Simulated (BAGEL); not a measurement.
# BP2H4F (SMILES FB(P)P) at HF/6-31G(d) (density fitting with qzvpp-jkfit, spherical functions)

Aim: the vertical ionisation energy of BP2H4F at HF/6-31G* (density fitting with qzvpp-jkfit, spherical functions), from 2 runs. 

The results are computed with BAGEL 1.2.2.

23 further runs of the same task are left out: 23 set aside as unsound or not needed.

**1. Starting point**

BP2H4F: 8 atoms, total charge 0, spin state singlet. SMILES: `FB(P)P`. Geometry: relaxed at GFN2-xTB. This is one conformer, not always the lowest.

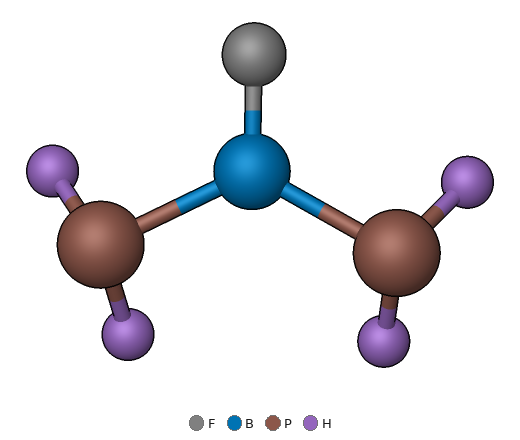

Viewed from a chosen angle; fluorine grey, boron blue, phosphorus brown, hydrogen purple.

**2. A single-point energy at HF/6-31G(d) (density fitting with qzvpp-jkfit, spherical functions)**

Contents of input.json:

```json
{ "bagel" : [

{
  "title" : "molecule",
  "basis" : "6-31gs.json",
  "df_basis" : "qzvpp-jkfit",
  "angstrom" : "true",
  "geometry" : [
    { "atom" : "F", "xyz" : [    0.663340,   -0.516750,    1.721110 ] },
    { "atom" : "B", "xyz" : [    0.398890,   -0.219700,    0.458380 ] },
    { "atom" : "P", "xyz" : [    0.965460,    1.487550,   -0.166700 ] },
    { "atom" : "P", "xyz" : [   -0.185310,   -1.644210,   -0.661790 ] },
    { "atom" : "H", "xyz" : [   -0.098720,    1.764270,   -1.003520 ] },
    { "atom" : "H", "xyz" : [    0.480510,    2.228270,    0.894030 ] },
    { "atom" : "H", "xyz" : [   -1.086750,   -0.941410,   -1.436960 ] },
    { "atom" : "H", "xyz" : [   -1.137410,   -2.158010,    0.195460 ] }
  ]
},
{
  "title" : "hf",
  "charge" : 0
},
{
  "title" : "print",
  "file" : "orbitals.molden",
  "orbitals" : "true"
}

]}
```

The basis set 6-31G* is read from a file made from the Basis Set Exchange's data (not shown).

On the command line:

```
$ BAGEL_NUM_THREADS=1 BAGEL input.json > input.out
```

The program printed:

```text
* using 1 threads per process

  ===============================================================
  ===============================================================

  *** Geometry ***

  { "atom" : "F", "xyz" : [      1.253531,     -0.976516,      3.252427 ] },
  { "atom" : "B", "xyz" : [      0.753793,     -0.415173,      0.866213 ] },
  { "atom" : "P", "xyz" : [      1.824455,      2.811062,     -0.315017 ] },
  { "atom" : "P", "xyz" : [     -0.350185,     -3.107107,     -1.250602 ] },
  { "atom" : "H", "xyz" : [     -0.186554,      3.333987,     -1.896378 ] },
  { "atom" : "H", "xyz" : [      0.908032,      4.210820,      1.689472 ] },
  { "atom" : "H", "xyz" : [     -2.053660,     -1.779007,     -2.715461 ] },
  { "atom" : "H", "xyz" : [     -2.149393,     -4.078048,      0.369366 ] },

  Number of auxiliary basis functions:      480

  Since a DF basis is specified, we compute 2- and 3-index integrals:
    o Being stored without compression. Storage requirement is 0.020 GB

  Number of basis functions:       72
  Number of electrons      :       48

    * METHOD: MOLECULE                             0.23

  *** RHF ***

  === Nuclear Repulsion ===
   189.1688197543

      * DIIS with orbital gradients will be used.

  === RHF iteration (6-31gs.json) ===
      0       -807.79216740          0.01669787           0.06
      1       -807.89110753          0.01006301           0.05
      2       -807.92625760          0.00177654           0.05
      3       -807.92870957          0.00035064           0.05
      4       -807.92881338          0.00010749           0.05
      5       -807.92882829          0.00002840           0.05
      6       -807.92882928          0.00000829           0.05
      7       -807.92882935          0.00000225           0.06
      8       -807.92882935          0.00000063           0.05
      9       -807.92882935          0.00000021           0.05
     10       -807.92882935          0.00000009           0.05
     11       -807.92882935          0.00000003           0.05
     12       -807.92882935          0.00000001           0.05
    * SCF iteration converged.

    * Permanent dipole moment:
           (    0.660750,    -0.249877,     0.045056) a.u.

    * METHOD: HF                                   0.85

    * METHOD: PRINT                                0.01

  ===============================================================
```

Run time: 1.2 s. Hardware: 1 thread of Arm Neoverse V1, shared host; peak memory 0.1 GiB.

**3. The doublet cation at the same level**

Contents of input.json:

```json
{ "bagel" : [

{
  "title" : "molecule",
  "basis" : "6-31gs.json",
  "df_basis" : "qzvpp-jkfit",
  "angstrom" : "true",
  "geometry" : [
    { "atom" : "F", "xyz" : [       0.663340,      -0.516750,       1.721110 ] },
    { "atom" : "B", "xyz" : [       0.398890,      -0.219700,       0.458380 ] },
    { "atom" : "P", "xyz" : [       0.965460,       1.487550,      -0.166700 ] },
    { "atom" : "P", "xyz" : [      -0.185310,      -1.644210,      -0.661790 ] },
    { "atom" : "H", "xyz" : [      -0.098720,       1.764270,      -1.003520 ] },
    { "atom" : "H", "xyz" : [       0.480510,       2.228270,       0.894030 ] },
    { "atom" : "H", "xyz" : [      -1.086750,      -0.941410,      -1.436960 ] },
    { "atom" : "H", "xyz" : [      -1.137410,      -2.158010,       0.195460 ] }
  ]
},

{
  "title" : "uhf",
  "charge" : 1,
  "nopen" : 1
},

{
  "title" : "print",
  "file" : "orbitals.molden",
  "orbitals" : "true"
}

]}
```

The basis set 6-31G* is read from a file made from the Basis Set Exchange's data (not shown).

On the command line:

```
$ BAGEL_NUM_THREADS=1 BAGEL input.json > input.out
```

The program printed:

```text
* using 1 threads per process

  ===============================================================
  ===============================================================

  *** Geometry ***

  { "atom" : "F", "xyz" : [      1.253531,     -0.976516,      3.252427 ] },
  { "atom" : "B", "xyz" : [      0.753793,     -0.415173,      0.866213 ] },
  { "atom" : "P", "xyz" : [      1.824455,      2.811062,     -0.315017 ] },
  { "atom" : "P", "xyz" : [     -0.350185,     -3.107107,     -1.250602 ] },
  { "atom" : "H", "xyz" : [     -0.186554,      3.333987,     -1.896378 ] },
  { "atom" : "H", "xyz" : [      0.908032,      4.210820,      1.689472 ] },
  { "atom" : "H", "xyz" : [     -2.053660,     -1.779007,     -2.715461 ] },
  { "atom" : "H", "xyz" : [     -2.149393,     -4.078048,      0.369366 ] },

  Number of auxiliary basis functions:      480

  Since a DF basis is specified, we compute 2- and 3-index integrals:
    o Being stored without compression. Storage requirement is 0.020 GB

  Number of basis functions:       72
  Number of electrons      :       48

    * METHOD: MOLECULE                             0.23

  *** Open-shell HF ***

  === Nuclear Repulsion ===
   189.1688197543

      * DIIS with orbital gradients will be used.

  === UHF iteration (6-31gs.json) ===
      0       -807.44651206          0.03548928           0.11
      1       -807.55268702          0.02361954           0.11
      2       -807.58402755          0.01515245           0.11
      3       -807.60439846          0.00111344           0.11
      4       -807.60574930          0.00026290           0.11
      5       -807.60607509          0.00019651           0.11
      6       -807.60629806          0.00012752           0.11
      7       -807.60639421          0.00007030           0.11
      8       -807.60640703          0.00002565           0.10
      9       -807.60640855          0.00001778           0.10
     10       -807.60640919          0.00001201           0.11
     11       -807.60640957          0.00000694           0.10
     12       -807.60640966          0.00000340           0.10
     13       -807.60640969          0.00000268           0.10
     14       -807.60640970          0.00000257           0.10
     15       -807.60640972          0.00000254           0.10
     16       -807.60640973          0.00000253           0.10
     17       -807.60640974          0.00000253           0.10
     18       -807.60640974          0.00000253           0.11
     19       -807.60640970          0.00000253           0.11
     20       -807.60640948          0.00000252           0.11
     21       -807.60640900          0.00000253           0.10
     22       -807.60640903          0.00000253           0.10
     23       -807.60640882          0.00000254           0.10
     24       -807.60640923          0.00000252           0.11
     25       -807.60640925          0.00000251           0.10
     26       -807.60640931          0.00000251           0.10
     27       -807.60640897          0.00000249           0.11
     28       -807.60640671          0.00000609           0.11
     29       -807.60640818          0.00000343           0.11
     30       -807.60640847          0.00000577           0.11
     31       -807.60641075          0.00000770           0.11
     32       -807.60641046          0.00000537           0.11
     33       -807.60640977          0.00000501           0.11
     34       -807.60640836          0.00000262           0.11
     35       -807.60639762          0.00004299           0.11
     36       -807.60640134          0.00003212           0.11
     37       -807.60640028          0.00003750           0.11
     38       -807.60640366          0.00002097           0.11
     39       -807.60640908          0.00000656           0.10
     40       -807.60641190          0.00001566           0.11
     41       -807.60641026          0.00000707           0.11
     42       -807.60641155          0.00001034           0.11
     43       -807.60641166          0.00001033           0.11
     44       -807.60641312          0.00000269           0.10
     45       -807.60641338          0.00000784           0.11
     46       -807.60641450          0.00001033           0.11
     47       -807.60641453          0.00000375           0.11
     48       -807.60641483          0.00000493           0.10
     49       -807.60641487          0.00000139           0.11
     50       -807.60641490          0.00000066           0.11
     51       -807.60641491          0.00000009           0.11
     52       -807.60641491          0.00000017           0.10
     53       -807.60641491          0.00000001           0.10
     54       -807.60641491          0.00000001           0.10
    * SCF iteration converged.

    * S^2 (UHF) is 0.8635

    * Permanent dipole moment:
           (    0.606963,     0.003280,     1.042178) a.u.

    * METHOD: UHF                                  5.99

    * METHOD: PRINT                                0.01

  ===============================================================
```

It took 6.6 s on 1 thread of Arm Neoverse V1, shared host; peak memory 0.1 GiB.

**4. What came out**

Level: HF/6-31G* (density fitting with qzvpp-jkfit, spherical functions).

| quantity | value |
| --- | --- |
| singlet BP2H4F: total energy | -807.92883 Eh |
| singlet BP2H4F: dipole moment | 1.80 D |
| singlet BP2H4F: HOMO energy | -9.68 eV |
| singlet BP2H4F: LUMO energy | 2.65 eV |
| singlet BP2H4F: HOMO–LUMO gap | 12.33 eV |
| doublet cation: total energy | -807.60641 Eh |
| doublet cation: ⟨S²⟩ | 0.864 |
| vertical ionisation energy (to the doublet cation) | 8.773 eV |

What this shows: Removing an electron at fixed nuclei costs 8.77 eV (846 kJ/mol). −ε(HOMO) before ionisation, 9.68 eV, is 0.91 eV above this ionisation energy. ⟨S²⟩ (doublet cation) is 0.86 where a pure doublet has 0.75: the reference is spin-contaminated.
